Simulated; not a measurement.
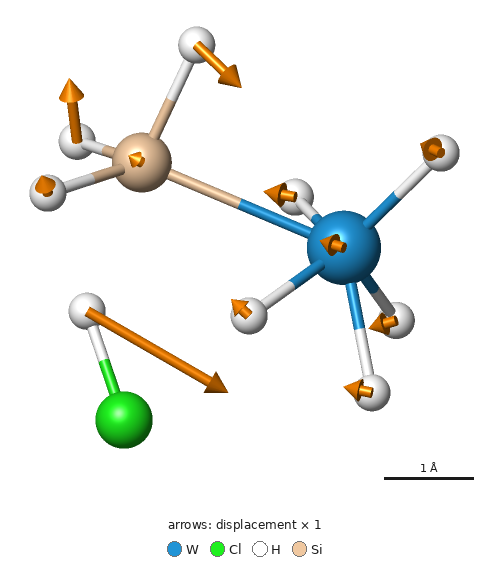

A relaxation of WSiH₉Cl. The starting structure is drawn; orange arrows show the displacements, at their true length. The two geometries are superimposed by the best rigid fit.

A ball-and-stick model, seen at a tilt.

The run prepares an end point of a later path (reaction) calculation, from a guessed geometry.

These are results of an electronic-structure code, RKS PBE0-D4/def2-SVP, not measurements. (no spin polarisation; force threshold 0.03 eV/Å; at most 50 steps)

Question: Describe the change and its energy.

Answer: Over 29 accepted moves (34 points after the start) the energy falls by 0.255 eV. Largest force component: 1.1 eV/Å at the start, 0.023 eV/Å at the end. The line search rejected the trial steps at points 4, 11, 18, 25, 29 of the run. The forces were under the threshold at step 26, but the run went on from there. An H atom moves most after the best rigid fit: 1.84 Å. Largest moves by element: H 1.84 Å, W 0.33 Å, Si 0.19 Å, Cl 0.12 Å. Near-neighbour distances that change, for instance: H–W 3.605 → 2.743 Å, H–W 2.852 → 2.077 Å, Cl–W 3.586 → 3.467 Å, Si–W 2.476 → 2.369 Å. Among the angles between lasting bonds that change: W–Si–H 87.6° → 59.4°, H–W–Si 120.0° → 126.2°, H–W–H 65.0° → 70.3°. The run took 76 s on 2 threads of Intel(R) Xeon(R) 6975P-C (Granite Rapids), with other jobs on the host, peak memory 0.28 GiB.
